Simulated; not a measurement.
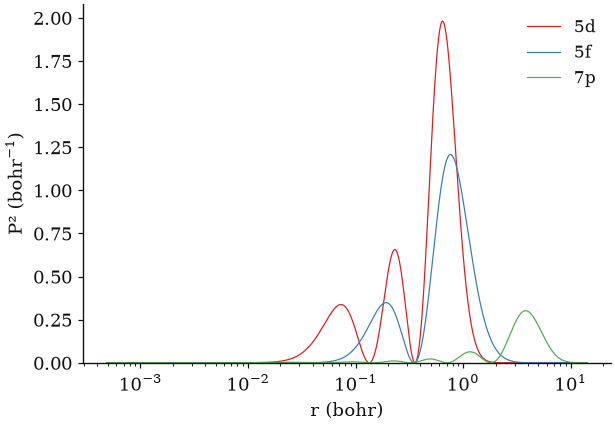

The Lr⁺ ion; electrons: [Xe] 4f14 5d10 5f14 6s1.75 6p6 7s2 7p0.25. The calculation used the in-house radial solver at this level: scalar-relativistic Kohn-Sham, PBE, spin-unpolarised, spherical densities, finite nucleus.

```
Z 103
configuration [Xe] 4f14 5d10 5f14 6s1.75 6p6 7s2 7p0.25 6d0 6f0
relativity scalar-relativistic
functional pbe,pbe
spin unpolarised
nucleus finite rms 5.9465 fm
c 137.035999084
```

The run was one of a batch (task.json lists them), launched with:
```bash
python run_ks.py task.json out
```

The plot shows the radial probability densities P² of 7p, 5f and 5d.

**Describe it and give its main numbers.**

5d: outer maximum at 0.643 bohr, ⟨r⟩ = 0.702 bohr, 2 nodes, eigenvalue −168.2 eV; 5f: outer maximum at 0.762 bohr, ⟨r⟩ = 0.983 bohr, 1 node, eigenvalue −21.8 eV; 7p: outer maximum at 3.81 bohr, ⟨r⟩ = 4.39 bohr, 5 nodes, eigenvalue −6.37 eV.

Cost: the run behind this took 0.2 s of wall time on one thread of Arm Neoverse V2. The host was shared with other jobs.
